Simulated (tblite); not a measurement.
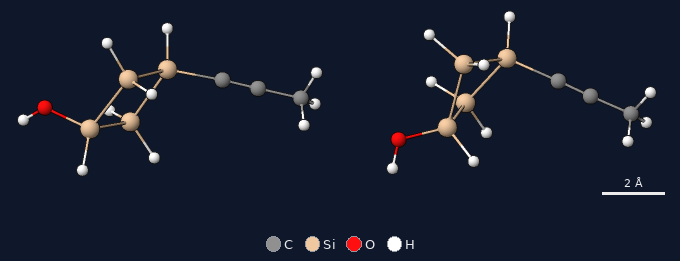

Two geometries of C₃H₁₀OSi₄, drawn at one scale. One is the start of a relaxation, the other its converged end. The picture is a ball-and-stick view, seen at a tilt.

The calculation used GFN2-xTB geometry optimisation, gas phase (tblite). 

Q: Which one is relaxed?

A: The left one is the relaxed one. The energy falls by 0.558 eV in 129 geometry steps. An H atom moves most after the best rigid fit: 2.06 Å. Largest moves by element: H 2.06 Å, O 1.17 Å, Si 0.67 Å, C 0.64 Å. Among the contacts that change: Si–Si 2.280 → 2.369 Å, Si–Si 2.291 → 2.355 Å, C–C 1.472 → 1.447 Å, H–O 0.977 → 0.953 Å. Bond angles that change, for instance: O–Si–Si 114.3° → 103.9°, H–Si–H 113.1° → 102.9°, C–Si–H 112.7° → 102.5°. Among other motions, torsion angles change about Si–Si by about 40°, O–Si by about 40°, Si–Si by about 35°.

The GFN2-xTB geometry optimisation behind this (18 atoms in its input) took 1.7 s on one thread of Intel Xeon Platinum 8488C, with a peak memory of 0.18 GiB. The host was shared with other jobs, which can slow a run.
